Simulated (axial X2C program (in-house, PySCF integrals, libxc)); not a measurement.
Relativistic diatomic calculation, with input and output: LrS⁻

System: LrS⁻, single determinant with Ω = 0. The distance is the PBE0 minimum at charge −1.
Method: expectation values, HF and Kohn-Sham, two-component X2C with atomic mean-field Coulomb and Gaunt terms, Lr dyall-cv3z, S dyall-av3z (cores contracted) (axial X2C program (in-house, PySCF integrals, libxc)).

The input:
```
{"zs": [103, 16], "q": -1, "bas": ["dyall-cv3z", "dyall-av3z"], "r0": 2.35, "levels": ["PBE0", "HF", "B3LYP", "TPSSh", "LDA"], "nst": 2}
```

The line is the task of a batch: nuclear charges, charge, bases, the levels to run, a first guess of the distance and further settings. This report covers the levels named above. The log is that of the reference distance.

Launched within a batch (the task file carries these settings):
```bash
python <driver script> task.json out
```

Output:
```
two-component X2C + atomic mean field  PBE0
basis functions 277  fitting functions 1306  grid points 5081
iter        total energy     max residual
   1     -38052.394526156     4.24e+01
   2     -38053.887959547     2.65e+01
   3     -38054.692425923     3.30e+00
   4     -38054.715661956     2.82e+00
   5     -38054.797164794     4.49e-01
   6     -38054.799451394     5.00e-01
   7     -38054.804300868     1.17e-01
   8     -38054.804754631     1.15e-01
   9     -38054.804901243     2.84e-02
  10     -38054.804924853     2.60e-02
  11     -38054.804942292     1.03e-02
  12     -38054.804943574     9.83e-03
  13     -38054.804944071     2.59e-03
  14     -38054.804944158     7.51e-04
  15     -38054.804944189     2.21e-04
  16     -38054.804944197     1.11e-04
  17     -38054.804944199     1.16e-04
  18     -38054.804944200     1.47e-04
  19     -38054.804944200     1.09e-04
  20     -38054.804944200     1.81e-05
  21     -38054.804944200     4.08e-06
converged
one-electron -52156.80278415  Coulomb 14414.13749227  exact exchange -155.13905314  xc functional -477.45654175  nuclear repulsion 366.42186706  atomic mean-field constant -45.96592449
```

Expectation values by level of theory:

```tsv
quantity	PBE0	HF	B3LYP	TPSSh	LDA
effective field for an electron dipole moment (GV/cm)	–	–	–	–	–
field gradient at the first nucleus (a.u.)	−14.3	−16.9	−14.0	−14.2	−13.0
field gradient at the second nucleus (a.u.)	−0.575	−0.726	−0.588	−0.571	−0.565
A∥/gI, first nucleus (MHz)	–	–	–	–	–
A∥/gI, second nucleus (MHz)	–	–	–	–	–
```

Each column comes from one determinant, in a basis with contracted cores. A dash marks a value that vanishes by symmetry, wasn't computed or didn't converge. The spread over the levels shows only part of the uncertainty.

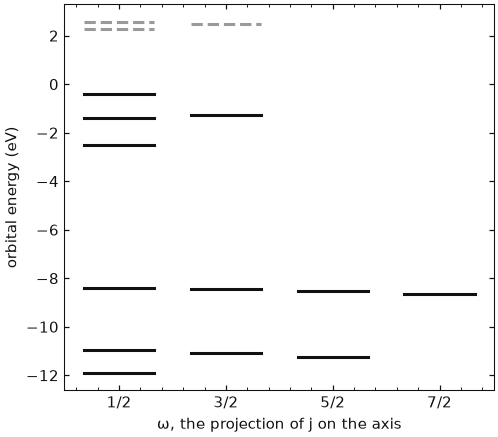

Fig. 1: Orbital energies (PBE0) near the frontier at 2.38 Å, filled (solid) and empty (dashed); the Kramers partners at −ω are degenerate and not drawn. The highest filled spinor (1/2; 40 % Lr s, 23 % S p) lies at −0.41 eV, the lowest empty one (1/2; 71 % Lr p, 24 % Lr d) at 2.27 eV.

Key numbers:

- outcome: converged
- hardware: 1 thread of Arm Neoverse V1, 24 GiB of memory available, shared host
- wall time: 7.8 s
- peak memory: 0.58 GiB
